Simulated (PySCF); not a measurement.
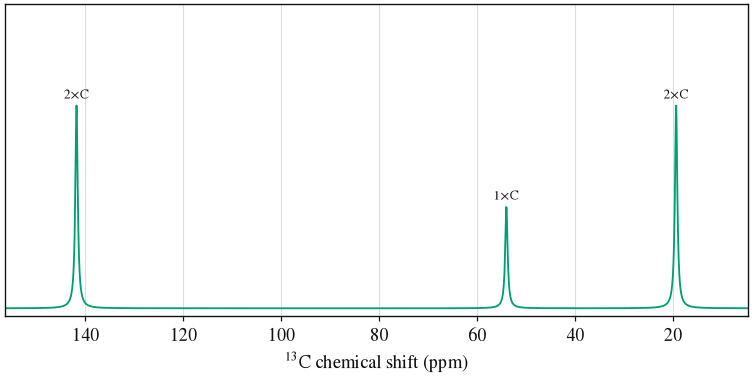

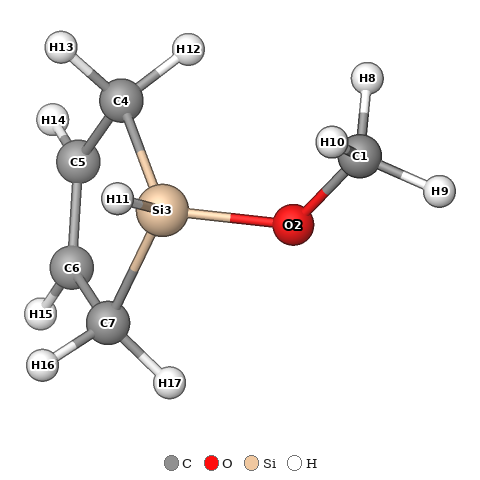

Spectrum and numbered structure of C₅H₁₀OSi, SMILES CO[SiH]1CC=CC1. GIAO shifts, PBE0/pcSseg-1 (IEF-PCM water) in PySCF 2.14.0, at a PBE0-D3(BJ)/def2-SVP geometry (no frequency check), against TMS for ¹³C computed at the same level. fully decoupled, line heights follow the number of nuclei, widths are arbitrary (no quadrupolar broadening); values of one conformer, averaged over nuclei that symmetry, rotation about single bonds or ring flips exchange, these motions taken as fast; other conformers aren't averaged in.

### Assign the ¹³C signals to the numbered atoms.

| δ (ppm) | nuclei | atoms |
| --- | --- | --- |
| 141.8 | 2 | C5, C6 |
| 54.0 | 1 | C1 |
| 19.3 | 2 | C4, C7 |

The PBE0/pcSseg-1 NMR shielding run behind this (17 atoms in its input) took 23 s (wall time) on one thread of Arm Neoverse V2, with a peak memory of 1 GiB. The host was shared, so the time is rough.
